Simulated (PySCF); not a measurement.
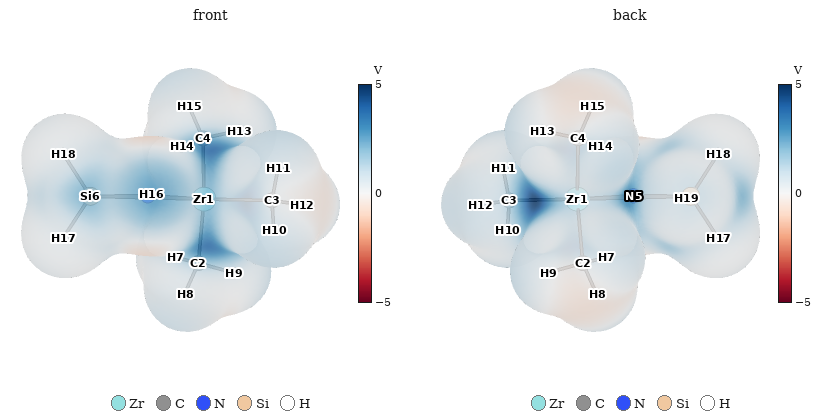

The picture shows: C$_{3}$H$_{13}$NSiZr ((Me)3Zr-NH-SiH3). The electrostatic potential painted on the density surface at 0.004 e/bohr³, seen from the front and from behind; the colour scale runs from red (negative) to blue (positive).

Geometry: PBE0-D3(BJ)/def2-SVP; core potentials replace the inner electrons of Zr.

Computed with PySCF, wB97X-D/def2-SVPD, SCF density, gas phase, scalar-relativistic core potentials on the heavy atoms.

The calculation's input:

```
{"job": {"kind": "uv", "xc": "wB97X-D", "basis": "def2-SVPD", "ip": false, "nstates": 10}, "charge": 0, "multiplicity": 1}
Zr    -0.379633    -0.309019    -0.136722
C      1.312994    -1.226149    -1.245179
C     -2.292797    -1.012166    -1.021660
C     -0.229930    -1.026905     1.960111
N     -0.197892     1.723146    -0.185976
Si     1.236291     2.522858     0.394603
H      2.216540    -1.296983    -0.611834
H      1.592717    -0.666271    -2.155335
H      1.046087    -2.254467    -1.555552
H     -2.422906    -0.663187    -2.063044
H     -3.171099    -0.667505    -0.444443
H     -2.330919    -2.117574    -1.042442
H     -0.753440    -1.996077     2.069452
H      0.828709    -1.193962     2.232960
H     -0.654196    -0.332040     2.706072
H     -0.924782     2.332322    -0.563612
H      1.978374     3.264138    -0.674223
H      0.963814     3.484991     1.509165
H      2.119307     1.428320     0.912239
```

Run with:

```sh
OMP_NUM_THREADS=1 python probes_run.py task.json out
```

Which sites attract a positive test charge, and which a negative one?

Answer. A positive charge is drawn to the negative regions and a negative charge to the positive ones. The most negative region (about −0.6 V) lies over C2, C4 and N5, the most positive (about +3.9 V) over Zr1.

Cost: the TDDFT wB97X-D/def2-SVPD run behind this (19 atoms in its input) took 81 s of wall time on one thread of Arm Neoverse V1, with a peak memory of 1.3 GiB. The host was shared with other jobs, which can slow a run.
